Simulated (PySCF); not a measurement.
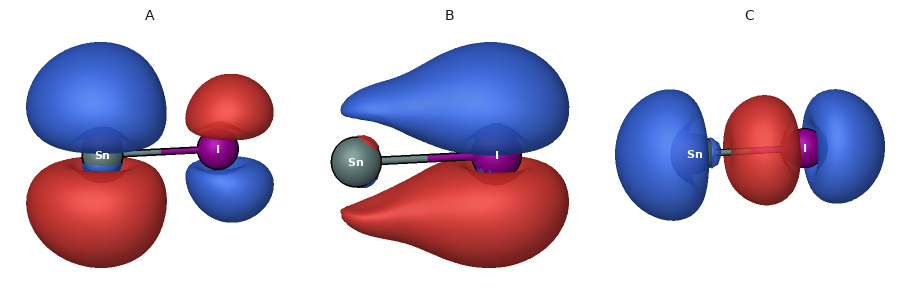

The picture shows: SnI (charge +1). Three frontier orbitals, each drawn at the value that holds 80 % of its norm (blue and red are the two phases), in no order; of a degenerate pair one member is drawn.

Theory: PBE0/x2c-SVPall, spin-free X2C-1e, Gaussian nucleus, at a bond length of 2.614 Å (PySCF).

Label each orbital by symmetry, say whether it is occupied, and order them by energy.

Orbital C: σ, occupied, −13.86 eV; shared between the atoms (Sn 45 %, I 55 %).
Orbital B: π, occupied, −13.44 eV; mainly on I (85 %).
Orbital A: π, empty, −8.77 eV; mainly on Sn (90 %).
